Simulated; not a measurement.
**Run report: ZrTlF3, single-point calculation**

The run: single-point calculation of ZrTlF3 (10 atoms in the cell). Method and program: DFT, PBE, plane waves, PAW, spin-polarised.

The structure was made by a generator, so it may or may not be a known phase.

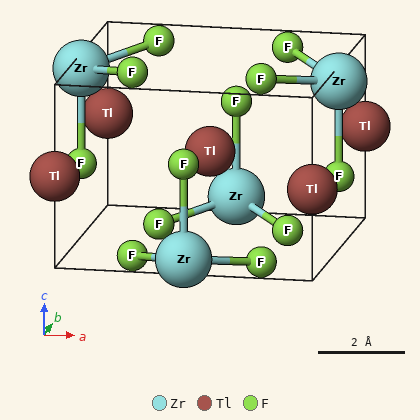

**Figure 1.** The structure (ball-and-stick view of the cell of the calculation, seen slightly off an axis). An atom can appear more than once, as a periodic image.

## Input file
```yaml
crystal:
  lattice:
    - [6.1801581444, 0.0, 0.0]
    - [0.0, 6.1801581444, 0.0]
    - [0.0, 0.0, 4.4422435611]
  atoms:
    - { symbol: Zr, position: [0.5, 0.0, 0.082239551], spin: 0.46 }
    - { symbol: Zr, position: [0.0, 0.5, 0.917760449], spin: 0.46 }
    - { symbol: Tl, position: [0.0, 0.0, 0.5], spin: 0.12 }
    - { symbol: Tl, position: [0.5, 0.5, 0.5], spin: 0.12 }
    - { symbol: F, position: [0.75, 0.75, 0.0] }
    - { symbol: F, position: [0.75, 0.25, 0.0] }
    - { symbol: F, position: [0.5, 0.0, 0.6011032424] }
    - { symbol: F, position: [0.25, 0.25, 0.0] }
    - { symbol: F, position: [0.25, 0.75, 0.0] }
    - { symbol: F, position: [0.0, 0.5, 0.3988967576] }
basis:
  ecutwfc: 420
kpoints:
  mp_grid: { grid: [6, 6, 8] }
hamiltonian:
  xc: pbe
scf:
  occupations: { method: methfessel_paxton, width: 0.2 }
output:
  forces: true
  eigenvalues: true
  stress: true
magnetization:
  spin_polarized: true
```

Command:
```bash
dft run input.yaml --threads 1 --pin off --max-ram 2560MiB --backend cpu --events-out ev --progress --plain --runs-dir out
```

## The program's output
```
Engine: dft, x86_64-unknown-linux-gnu
Pseudopotentials: kind: paw
Pseudopotential: Zr, paw, valence charge 12, recommended cutoff 420 eV (normal), Zr.paw
Pseudopotential: Tl, paw, valence charge 13, recommended cutoff 420 eV (normal), Tl.paw
Pseudopotential: F, paw, valence charge 7, recommended cutoff 420 eV (normal), F.paw
Functional definition: PBE
  parameter kappa = 0.804
  parameter beta = 0.06672455060314922
  exchange = pbe_x(kappa = kappa, mu = beta*pi^2/3)
  correlation = pbe_c(beta = beta)
Crystal: 10 atoms, lattice volume = 169.669 Å³
Basis set: ecut = 420 eV, 3339 PW (Γ), exchange–correlation on 90×90×60 points (8 copies of the dense FFT grid, shifted against one another)
Bands: 57, of which v1, the nominal top of the filled ones, is band 46 counted from 1 (45 counted from 0)
Symmetry: 16 space group operations
Space group: P4/nmm (ITA 129), of the structure as read, at distance tolerance 5.5e-5 Å
Magnetic group: BNS 129.411 (UNI 1071), of the structure as read, at distance tolerance 5.5e-5 Å
k-points: 50 of 288
Non-local potential: Zr, projectors of the file, l = 0: 3, l = 1: 2, l = 2: 2, l = 3: 2
Non-local potential: Tl, projectors of the file, l = 0: 2, l = 1: 2, l = 2: 2, l = 3: 1
Non-local potential: F, projectors of the file, l = 0: 2, l = 1: 2, l = 2: 1
PAW form: soft (Blöchl's): semilocal exchange-correlation on the pseudo side does not see the compensation charge
PAW one-centre angular grid: Zr, 590 points (default); XC on 64 Gauss nodes
PAW one-centre angular grid: Tl, 590 points (default); XC on 64 Gauss nodes
PAW one-centre angular grid: F, 110 points (default); XC on 64 Gauss nodes
Initial density: superposition of atomic densities (chi_scale 0.1, normalization cell, long waves kept (reshape's long-wave potential 0.04 eV rms))
Starting moments: Σ|m| = 1.16 μB on 4 of 10 sites
Initial wavefunctions: pseudopotential atomic-orbital guess
Functional: x = pbe(κ = 0.804, μ = 0.2195149727645171), c = pbe(β = 0.06672455060314922)
SCF iter   1: F=—  HF=-36127.712815 eV  |F-HF|=—  |Δ(HF+E_count)|=         —  Δρ=1.02e-1 (↑1.02e-1 ↓1.02e-1)  dr2=6.68e1  dr2_m=1.94e-2  M=0.490 μB ∫|m|=0.570 μB  β_m=0.30  ethr=3.10e-3  ⟨swp⟩=5.2  Hψ=21417  notcnv=0
Mixer restart at iter 1: flushing history
preconditioner: auto → Kerker (q_TF=auto, 2.464 Å⁻¹)  [metal: Δε(μ)=0.011 eV  Ē_g=12.173 eV  σ=0.200 eV  W_gap=0.03  n_scr=38 (ndim 8)  ℏωp=24.9 eV  f_vac=0.000  D(μ)=6.61/eV (n_scr^D=46)]
spin=Collinear: Kerker preconditioning applied to the charge; magnetization (m = ρ↑ − ρ↓) channel mixes plain (no charge-response kernel on spin).
SCF iter   2: F=—  HF=-36115.998896 eV  |F-HF|=—  |Δ(HF+E_count)|=    1.17e1  Δρ=3.10e-2 (↑3.10e-2 ↓3.07e-2)  dr2=1.09e1  dr2_m=6.72e-3  M=0.870 μB ∫|m|=0.892 μB  β_m=0.36  ethr=3.10e-3  ⟨swp⟩=3.1  Hψ=11919  notcnv=0  defer=219
SCF iter   3: F=—  HF=-36113.647885 eV  |F-HF|=—  |Δ(HF+E_count)|=    2.35e0  Δρ=1.55e-2 (↑1.55e-2 ↓1.38e-2)  dr2=3.10e0  dr2_m=1.44e-2  M=1.233 μB ∫|m|=1.243 μB  β_m=0.68  ethr=3.10e-3  ⟨swp⟩=2.4  Hψ=10897  notcnv=0  defer=185
SCF iter   4: F=—  HF=-36112.527781 eV  |F-HF|=—  |Δ(HF+E_count)|=    1.12e0  Δρ=5.87e-3 (↑5.87e-3 ↓5.78e-3)  dr2=2.13e-1  dr2_m=1.15e-2  M=2.017 μB ∫|m|=2.025 μB  β_m=0.84  ethr=3.10e-3  ⟨swp⟩=3.0  Hψ=11070  notcnv=0  defer=166
SCF iter   5: F=—  HF=-36112.550405 eV  |F-HF|=—  |Δ(HF+E_count)|=   2.26e-2  Δρ=5.38e-3 (↑5.38e-3 ↓3.82e-3)  dr2=7.00e-2  dr2_m=1.27e-2  M=2.543 μB ∫|m|=2.555 μB  β_m=0.77  ethr=2.32e-4  ⟨swp⟩=2.3  Hψ=9644  notcnv=0  defer=159
SCF iter   6: F=—  HF=-36112.561955 eV  |F-HF|=—  |Δ(HF+E_count)|=   1.16e-2  Δρ=3.30e-3 (↑3.30e-3 ↓1.56e-3)  dr2=2.89e-2  dr2_m=6.95e-3  M=2.718 μB ∫|m|=2.732 μB  β_m=0.88  ethr=7.61e-5  ⟨swp⟩=2.0  Hψ=9262  notcnv=0  defer=158
SCF iter   7: F=—  HF=-36112.571007 eV  |F-HF|=—  |Δ(HF+E_count)|=   9.05e-3  Δρ=1.44e-3 (↑1.44e-3 ↓9.47e-4)  dr2=1.10e-2  dr2_m=9.23e-4  M=2.887 μB ∫|m|=2.904 μB  β_m=0.94  ethr=3.15e-5  ⟨swp⟩=2.1  Hψ=9604  notcnv=0  defer=158
SCF iter   8: F=—  HF=-36112.570404 eV  |F-HF|=—  |Δ(HF+E_count)|=   6.03e-4  Δρ=5.61e-4 (↑5.61e-4 ↓2.95e-4)  dr2=1.37e-3  dr2_m=8.50e-5  M=2.923 μB ∫|m|=2.942 μB  β_m=0.97  ethr=1.20e-5  ⟨swp⟩=2.1  Hψ=8956  notcnv=0  defer=160
SCF iter   9: F=—  HF=-36112.571322 eV  |F-HF|=—  |Δ(HF+E_count)|=   9.18e-4  Δρ=2.14e-4 (↑2.14e-4 ↓9.47e-5)  dr2=1.17e-4  dr2_m=1.99e-5  M=2.950 μB ∫|m|=2.970 μB  β_m=0.99  ethr=1.49e-6  ⟨swp⟩=2.6  Hψ=10578  notcnv=0  defer=160
SCF iter  10: F=—  HF=-36112.571402 eV  |F-HF|=—  |Δ(HF+E_count)|=   8.02e-5  Δρ=9.26e-5 (↑9.26e-5 ↓3.94e-5)  dr2=3.01e-5  dr2_m=4.93e-6  M=2.965 μB ∫|m|=2.984 μB  β_m=0.99  ethr=1.27e-7  ⟨swp⟩=2.0  Hψ=10470  notcnv=0  defer=157
SCF iter  11: F=—  HF=-36112.493153 eV  |F-HF|=—  |Δ(HF+E_count)|=         —  Δρ=5.41e-4 (↑5.41e-4 ↓1.17e-4)  dr2=3.11e-4  dr2_m=1.20e-4  M=2.994 μB ∫|m|=3.013 μB  β_m=0.99  ethr=3.27e-8  ⟨swp⟩=2.0  Hψ=10453  notcnv=0  defer=157
Mixer restart at iter 11: flushing history
iteration 11: the input's own smearing fills from here on; a Gaussian of 0.2 eV has filled iterations ahead of it
SCF iter  12: F=—  HF=-36112.493288 eV  |F-HF|=—  |Δ(HF+E_count)|=   1.35e-4  S|Δr|=    0.00e0  Δρ=2.24e-4 (↑2.24e-4 ↓1.80e-4)  dr2=1.62e-4  dr2_m=9.64e-6  M=2.999 μB ∫|m|=3.019 μB  β_m=1.00  ethr=3.27e-8  ⟨swp⟩=2.8  Hψ=10790  notcnv=0  defer=157
SCF iter  13: F=—  HF=-36112.493294 eV  |F-HF|=—  |Δ(HF+E_count)|=   6.08e-6  S|Δr|=    0.00e0  Δρ=1.80e-4 (↑1.80e-4 ↓1.62e-4)  dr2=1.21e-4  dr2_m=6.43e-7  M=3.000 μB ∫|m|=3.021 μB  β_m=0.84  ethr=3.27e-8  ⟨swp⟩=2.8  Hψ=10509  notcnv=0  defer=155
SCF iter  14: F=—  HF=-36112.493265 eV  |F-HF|=—  |Δ(HF+E_count)|=   2.93e-5  S|Δr|=    0.00e0  Δρ=2.76e-5 (↑2.76e-5 ↓2.23e-5)  dr2=4.92e-6  dr2_m=3.24e-7  M=3.000 μB ∫|m|=3.020 μB  β_m=0.92  ethr=3.27e-8  ⟨swp⟩=2.0  Hψ=9783  notcnv=0  defer=155
SCF iter  15: F=—  HF=-36112.493265 eV  |F-HF|=—  |Δ(HF+E_count)|=   2.13e-7  S|Δr|=    0.00e0  Δρ=1.00e-5 (↑1.00e-5 ↓6.46e-6)  dr2=4.87e-7  dr2_m=2.99e-8  M=3.000 μB ∫|m|=3.020 μB  β_m=0.94  ethr=5.35e-9  ⟨swp⟩=2.0  Hψ=8917  notcnv=0  defer=155
SCF iter  16: F=—  HF=-36112.493265 eV  |F-HF|=—  |Δ(HF+E_count)|=   1.45e-8  S|Δr|=    0.00e0  Δρ=4.08e-6 (↑4.08e-6 ↓2.50e-6)  dr2=9.03e-8  dr2_m=5.56e-9  M=3.000 μB ∫|m|=3.020 μB  β_m=0.97  ethr=1.09e-10  ⟨swp⟩=9.3  Hψ=24041  notcnv=0
SCF iter  17: F=-36112.493265 eV  HF=-36112.493265 eV  |F-HF|=2.10e-8  |Δ(HF+E_count)|=   2.16e-8  S|Δr|=    0.00e0  Δρ=3.12e-6 (↑3.12e-6 ↓2.76e-6)  dr2=3.25e-8  dr2_m=6.36e-10  M=3.000 μB ∫|m|=3.020 μB  ethr=9.81e-11  ⟨swp⟩=3.4  Hψ=15563  notcnv=0
SCF 1 converged in 17 iterations: F = -36112.493265 eV  dr2 = 3.25e-8
  greatest PAW one-centre occupation: 0.996 electrons in one spin orbital (limit 2), on the Zr atom at site 1 (counted from 0), in its partial waves of l = 0
```

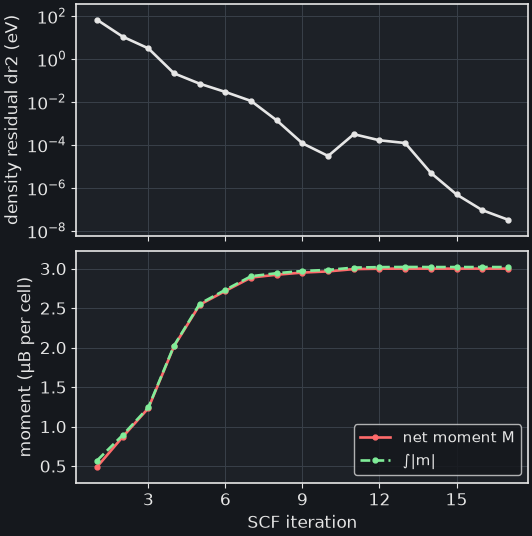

**Figure 2.** Convergence of the self-consistent field: density residual dr2 and magnetic moment against the SCF iteration. The residual comes down, with one marked jump up, by a factor of about 10, at step 11. The net moment goes from 0.5 to 3.0 μB per cell.

```
this state was not tested for a lower state beside it, because cold or Methfessel-Paxton smearing, or corrected tetrahedra, fill the levels in a way that the test cannot read (fill_not_monotonic; see scf.lower_state_search)
SCF converged after 17 iterations
Magnetization: 3.0001 μB (47.5001 up, 44.4999 down)
Absolute magnetization: 3.0313 μB (∫|ρ↑−ρ↓|, with the PAW one-centre terms)
Spin contamination: 0.0185 ħ² per cell (⟨S²⟩ above its minimum at these occupations)
Per-site moments (μB) at R_I (Å): [(0.4866471993911286, 0.8816464259170311), (0.4866471993911285, 0.8816464259170309), (0.10069621790841254, 1.2852321951560906), (0.10069621790841271, 1.2852321951560906), (0.028374103058542002, 0.9138303245034217), (0.02837410305854195, 0.9138303245034217), (0.022943102526805485, 0.8816464259170311), (0.0283741030585419, 0.9138303245034217), (0.02837410305854197, 0.9138303245034217), (0.022943102526805533, 0.8816464259170309)]
Free energy (F): -36112.493265 eV
Harris-Foulkes:  -36112.493265 eV  (|F-HF|=2.10e-8)
Internal energy: -36112.488626 eV  (E = F + TS)
E sigma→0 (E₀):  -36112.492105 eV
Entropy (-TS):   -0.004640 eV (-0.464 meV/atom)
Fermi energy:    10.144268 eV
Step filling:    the computed levels leave a gap of 0.0023 eV = 0.0 smearing widths at the electron count; against every level under it full and every level over it empty, smearing changes F+E_penalty+E_count by -0.893 meV and its σ→0 estimate by +0.267 meV
--- Per-component energies (eV) ---
  E_band       = -476.364230
  E_kinetic    = 2566.439874
  E_local      = -6792.550183  (includes V_loc(G=0)·N_el)
  E_nonlocal   = 1234.716364
  E_hartree    = 2444.166385
  E_xc         = -1262.758843
  E_vxc        = -1278.012817  (∫ρ·V_xc dr)
  E_paw        = -27434.863414  (= ΣΔE_a)
  E_vpaw       = -1095.300583  (= ΣTr[D̂ρ^β])
  E_aug_tail   = 0.012505  (compensation charges beyond the density's cutoff)
  E_ewald      = -6867.651314
  E_smearing   = -0.004640  (= −TS)
  E_closure    = 0.000000  (closes the sum)
  Σ components = -36112.493265   (vs F -36112.493265, Δ=0.00e0)
--- Forces (eV/Å), atoms counted from 1 ---
  atom   1  Zr     0.00000000     0.00000000    -0.00522067
  atom   2  Zr     0.00000000     0.00000000     0.00522067
  atom   3  Tl     0.00000000     0.00000000    -0.00000000
  atom   4  Tl     0.00000000     0.00000000     0.00000000
  atom   5  F      0.00000000     0.00000000     0.00000000
  atom   6  F      0.00000000     0.00000000     0.00000000
  atom   7  F      0.00000000     0.00000000    -0.00448351
  atom   8  F      0.00000000     0.00000000     0.00000000
  atom   9  F      0.00000000     0.00000000     0.00000000
  atom  10  F      0.00000000     0.00000000     0.00448351
  max |Σ_I F_I| component: 9.15e-29 eV/Å
--- Stress (GPa, compression-positive) ---
        0.019416       0.000000       0.000000
        0.000000       0.019416       0.000000
        0.000000       0.000000      -0.026166
  P = ⅓ Tr σ = 0.0042 GPa (0.042 kbar)
--- Band table (eV; the first three rows and the last of 100) ---
  k-point 0 ↑: bands = ["-41.0962", "-41.0923", "-19.5759", "-19.5759", "-19.2730", "-19.2534", "-19.2050", "-19.2050", "-15.8796", "-15.7769", "-15.7264", "-15.6940", "-15.1605", "-15.1605", "-2.3389", "-2.3389", "-2.3349", "-2.3333", "-2.2986", "-2.2983", "-2.2842", "-2.2842", "-2.2619", "-2.2066", "1.0869", "1.1329", "1.1816", "2.0479", "2.0479", "2.2486", "2.4570", "2.7769", "2.7769", "2.8355", "2.8355", "3.0172", "3.0896", "3.0896", "3.1273", "3.1704", "3.4080", "3.4080", "3.5854", "5.0320", "9.0333", "9.0333", "9.3801", "10.3188", "10.3188", "11.1859", "11.4014", "11.4014", "11.5967", "11.6289", "12.1285", "12.9304", "12.9569"]
  k-point 1 ↑: bands = ["-41.0960", "-41.0920", "-19.5754", "-19.5754", "-19.3310", "-19.3124", "-19.2046", "-19.2046", "-15.8635", "-15.7764", "-15.6268", "-15.6080", "-15.1605", "-15.1605", "-2.3332", "-2.3332", "-2.3257", "-2.3216", "-2.3036", "-2.2969", "-2.2910", "-2.2910", "-2.2614", "-2.2056", "1.1110", "1.1470", "1.1826", "1.9988", "1.9988", "2.0561", "2.2718", "2.5567", "2.5567", "2.5747", "2.9534", "2.9534", "3.1152", "3.1152", "3.1689", "3.4607", "3.4607", "3.5829", "3.5930", "4.8855", "9.1755", "9.1755", "9.4184", "10.3693", "10.3693", "11.1006", "11.5370", "11.5445", "11.5445", "11.6173", "12.4366", "12.6114", "12.9244"]
  k-point 2 ↑: bands = ["-41.0953", "-41.0914", "-19.5742", "-19.5742", "-19.4607", "-19.4441", "-19.2037", "-19.2037", "-15.8487", "-15.7753", "-15.3940", "-15.3853", "-15.1605", "-15.1605", "-2.3194", "-2.3194", "-2.3165", "-2.3075", "-2.3074", "-2.3074", "-2.2930", "-2.2897", "-2.2601", "-2.2031", "1.0476", "1.1851", "1.3125", "1.7024", "1.8077", "1.8309", "1.8309", "2.0511", "2.4360", "2.4360", "2.9023", "2.9023", "3.1401", "3.1401", "3.1640", "3.5770", "3.6023", "3.6023", "4.2102", "4.5178", "9.5135", "9.5370", "9.5370", "10.4639", "10.4639", "10.5875", "10.9033", "11.6666", "11.9596", "11.9596", "12.8612", "12.9170", "13.3602"]
  k-point 49 ↓: bands = ["-40.5312", "-40.5312", "-19.1199", "-19.1199", "-18.9569", "-18.9569", "-18.4924", "-18.4924", "-15.7587", "-15.7587", "-15.0245", "-15.0245", "-14.9605", "-14.9605", "-2.2934", "-2.2934", "-2.2779", "-2.2779", "-2.2699", "-2.2699", "-2.2662", "-2.2662", "-2.2043", "-2.2043", "1.1951", "1.1951", "1.2578", "1.2578", "1.2714", "1.2714", "2.5126", "2.5126", "2.7278", "2.7278", "2.8688", "2.8688", "2.9317", "2.9317", "3.0834", "3.0834", "3.8099", "3.8099", "5.1205", "5.1205", "10.7772", "10.7772", "10.8208", "10.8208", "11.2894", "11.2894", "11.7211", "11.7211", "12.3159", "12.3159", "12.5927", "12.5927", "13.4528"]
```

## Results in brief

| quantity | value |
| --- | --- |
| outcome | converged |
| space group (tolerance 0.01 Å) | P4/nmm (129) |
| electrons treated | 92 |
| free energy | −36112.4933 eV |
| Fermi energy | 10.144 eV |
| gap on the k-point mesh | none (metallic) |
| net moment of the cell | 3.00 μB |
| integrated absolute moment | 3.03 μB |
| pressure | 0.00 GPa |
| largest force (length of the vector) | 0.005 eV/Å |
| hardware | 1 thread of Intel Xeon @ 2.50GHz (Skylake/Cascade Lake), 189 GiB of memory available, shared host |
| wall time | 3.9 min |
| peak memory | 0.93 GiB |

Settings chosen away from the usual ones: scf.occupations.method set to methfessel_paxton (from gaussian); scf.occupations.width set to 0.2 (from 0.1). These settings are looser than, or depart from, a standard set-up, so the numbers are not reference values for this system. Warnings of the run: the state was not tested for a lower one. Spin–orbit coupling is left out, which matters for Tl.
